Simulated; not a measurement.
CmAs₂ (space group P-3m1, No. 164): coordinates from a relaxation at fixed volume with the program, DFT PBEsol, scalar-relativistic, plane waves, PAW; the starting structure was generated, so it need not be a known form of this composition.

```cif
data_structure
_symmetry_space_group_name_H-M 'P-3m1'
_symmetry_Int_Tables_number 164
_cell_length_a 4.3379
_cell_length_b 4.3379
_cell_length_c 7.9698
_cell_angle_alpha 90.000
_cell_angle_beta 90.000
_cell_angle_gamma 120.000
_cell_volume 129.88
loop_
_atom_site_label
_atom_site_type_symbol
_atom_site_symmetry_multiplicity
_atom_site_Wyckoff_symbol
_atom_site_fract_x
_atom_site_fract_y
_atom_site_fract_z
_atom_site_occupancy
Cm1 Cm 1 a 0.00000 0.00000 0.00000 1
As1 As 2 d 0.33333 0.66667 0.15002 1
```

Describe the stacking along c, with columns A (0, 0), B (1/3, 2/3), C (2/3, 1/3) of the hexagonal mesh.

Cm(A) – As(B) – As(C) (three layers in 7.97 Å).

As layers alone: BC, the hexagonal type.

Cm: one octahedral site, counted in one hexagonal cell. One of the two gaps between As layers is empty, 5.58 Å wide.

Polytype symbol 1T, the symbol of a layered MX2 polytype (number of slabs in the repeat and lattice).

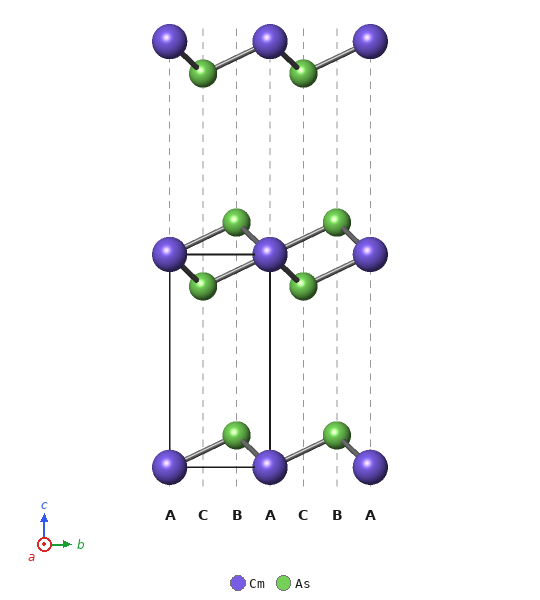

Projection along an edge of the hexagonal mesh, stacking direction c upwards. The dashed lines mark the three columns A (0, 0), B (1/3, 2/3) and C (2/3, 1/3). The sequence starts with the first layer at or above the cell's origin.

Run time: a run of the PBEsol fixed-volume relaxation behind this (3 atoms in its input) needed 38 s of wall time on 4 threads of Arm Neoverse N1. Command: `dft run input.yaml --threads 4 --pin off --max-ram 4096MiB --backend cpu --events-out ev --progress --plain --runs-dir out`. The host was shared with other jobs. The program was a development build.
